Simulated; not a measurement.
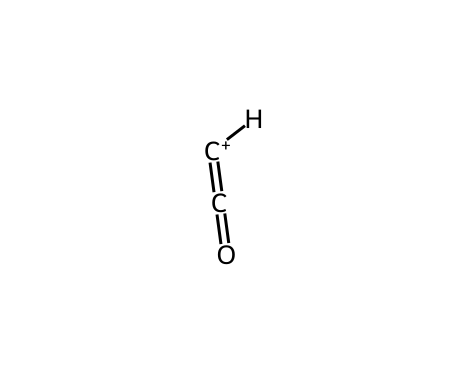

The species has charge +1 and is a spin singlet. The geometry was computed by an optimisation with PBE0-D4/def2-TZVP. No frequency run is at hand to confirm it as a minimum. Properties computed with RKS PBE0-D4/def2-TZVPP.

What does the calculation give?

The species is C2HO(+) (`[CH+]=C=O`).
- HOMO energy (Kohn–Sham orbital): −16.38 eV
- LUMO energy (Kohn–Sham orbital): −13.64 eV
- HOMO–LUMO gap: 2.73 eV

The PBE0-D4/def2-TZVPP run behind this (4 atoms in its input) took 0.65 s on 2 threads of Arm Neoverse V2. The host was shared, so the time is rough. The program was a development build.
